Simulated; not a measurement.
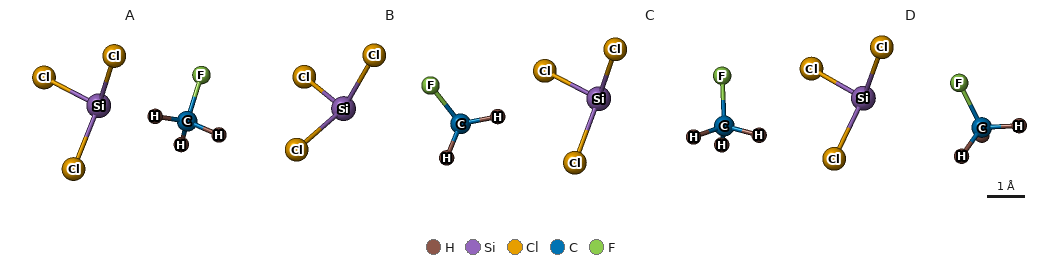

4 geometries from one relaxation of CH3Cl3FSi (multiplicity 2) (started from a transition state, displaced along its imaginary mode), in shuffled order. A ball-and-stick model, seen at a tilt.

Method: UKS PBE0-D4/def2-TZVP. (force threshold 0.005 eV/Å; at most 200 steps)

### Put them in the order of the run, from the start to the converged end.

A, C, D, B. They are steps 0, 7, 15, 29, at +66.1 kJ/mol, +6.13 kJ/mol, +2.53 kJ/mol relative to the last. The energy falls by 66.1 kJ/mol in 28 accepted moves (29 points after the start). The largest force component goes from 3.3 to 0.0038 eV/Å. The line search rejected the trial step at point 28 of the run, counted from 0. An H atom moves most after the best rigid fit: 1.47 Å. Largest moves by element: H 1.47 Å, Cl 1.29 Å, F 1.09 Å, Si 0.53 Å, C 0.45 Å. Near-neighbour distances that change, for instance: H–Si 1.877 → 3.575 Å, C–H 1.056 → 1.092 Å, C–F 1.407 → 1.381 Å, C–H 1.105 → 1.091 Å. Among the angles between lasting bonds that change: H–C–H 113.5° → 110.1°, F–C–H 105.5° → 108.8°, F–C–H 105.6° → 108.8°.

The PBE0-D4/def2-TZVP run behind this (9 atoms in its input) needed 2 min on one NVIDIA H100 GPU, with 5 threads of AMD EPYC 7R13. Launch command: `dft run in.yaml --threads 5 --pin off --events-out ev --progress --plain --max-ram 66560MiB --backend cuda --devices 0, --max-vram 37GiB`. The host and GPU were shared, and the program was a development build.
